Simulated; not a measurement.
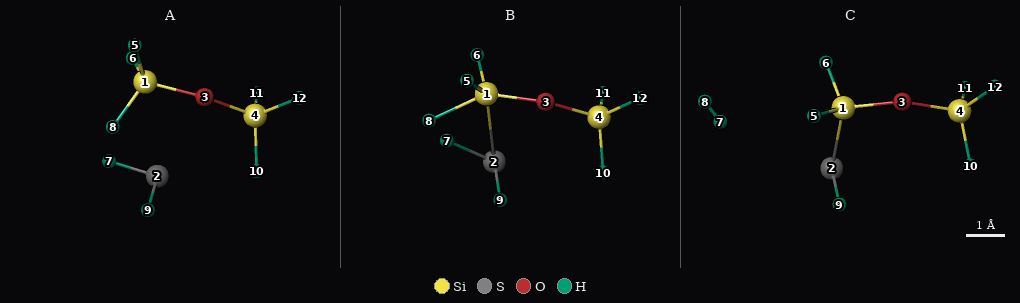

Three geometries of Si$_{2}$H$_{8}$SO: a saddle point and the two minima that it joins, in shuffled order. A ball-and-stick model, seen at a tilt. Sticks join atoms that are closer than about 1.2 times the sum of their covalent radii (a little more with hydrogen).

Stationary points at PBE0-D4/def2-TZVP, single-point energies with CCSD(T)/CBS, r2SCAN-D4, B97M-V (def2-TZVPP where no basis is named). The energies are electronic, without zero-point or thermal terms, and both ends are the minima reached downhill from the saddle, with any fragments still in contact. CCSD(T)/CBS stands for a frozen-core estimate: MP2 correlation extrapolated from def2-TZVPP and def2-QZVPP, CCSD(T) minus MP2 from the smaller set.

Q: Identify the saddle point and describe the reaction.

A: Frame B is the saddle point. Counted by bonded pieces, C holds H₂ + Si₂H₆SO and A holds H₂S + Si₂H₆O. From C over the saddle to A, bonds form: Si1–H8 (3.69 → 1.69 → 1.49 Å), S2–H7 (3.29 → 1.65 → 1.34 Å). Bonds break: Si1–S2 (2.13 → 2.57 → 3.73 Å), H7–H8 (0.75 → 1.00 → 3.12 Å). The saddle has one imaginary mode, 1127i cm⁻¹. With CCSD(T)/CBS the barrier is 2.48 eV from C and 2.04 eV from A, and A lies 0.44 eV above C.

```tsv
level	barrier from C (eV)	barrier from A (eV)	A less C (eV)
CCSD(T)/CBS	2.48	2.04	0.44
r2SCAN-D4	2.18	1.70	0.48
B97M-V	2.28	1.88	0.41
```

Against CCSD(T)/CBS, B97M-V comes closest on the barrier from C (−0.20 eV) and r2SCAN-D4 misses most (−0.30 eV).

Limits of the set-up: the start holds two separate molecules, 3.1 Å apart at their closest, whose relative position is a soft coordinate.

Wall-clock times with 12 atoms in the input, where recorded: r2SCAN-D4/def2-TZVPP (3 runs), 3.9 to 4.5 s each; B97M-V/def2-TZVPP (3 runs), 8 to 9 s each; PBE0-D4/def2-TZVP vibrational analysis (3 runs), 2.1 to 2.2 min each. They ran on 4 threads of Arm Neoverse V2. Launch command: `dft run in.yaml --threads 4 --pin off --events-out ev --progress --plain --max-ram 9574MiB`. The times give a sense of scale, and aren't a controlled comparison. The hosts were shared with other jobs. The program was a development build.
